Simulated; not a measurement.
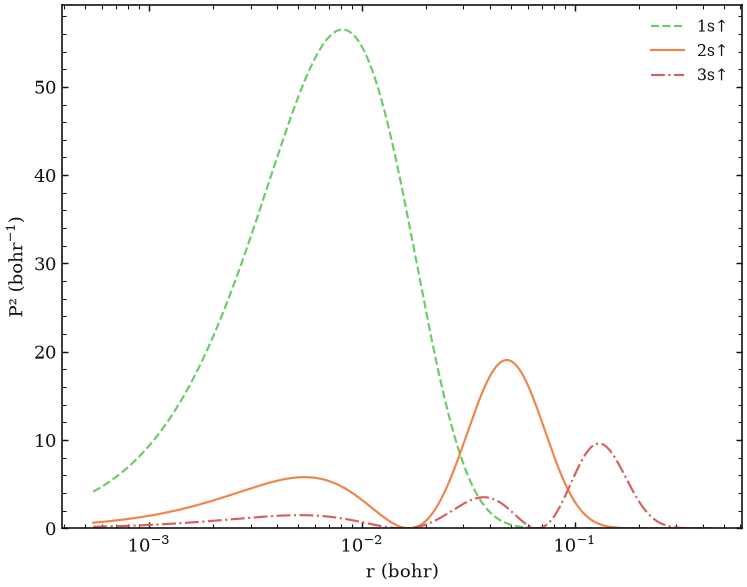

U⁸¹⁺ (Z = 92, 11 electrons); electrons: [Ne] 3s1 (high spin). Level of theory: scalar-relativistic Kohn-Sham, PBE, spin-polarised, spherical densities, point nucleus. Computed with the in-house radial solver.

The plot shows the radial probability densities P² of 3s up, 2s up and 1s up.

What does the plot show?

1s up: outer maximum at 0.00811 bohr, ⟨r⟩ = 0.0136 bohr, 0 nodes, eigenvalue −124.4 keV; 2s up: outer maximum at 0.0479 bohr, ⟨r⟩ = 0.0566 bohr, 1 node, eigenvalue −29.52 keV; 3s up: outer maximum at 0.130 bohr, ⟨r⟩ = 0.137 bohr, 2 nodes, eigenvalue −12.15 keV.

Run time: the run behind this took 0.11 s on one thread (processor not recorded).
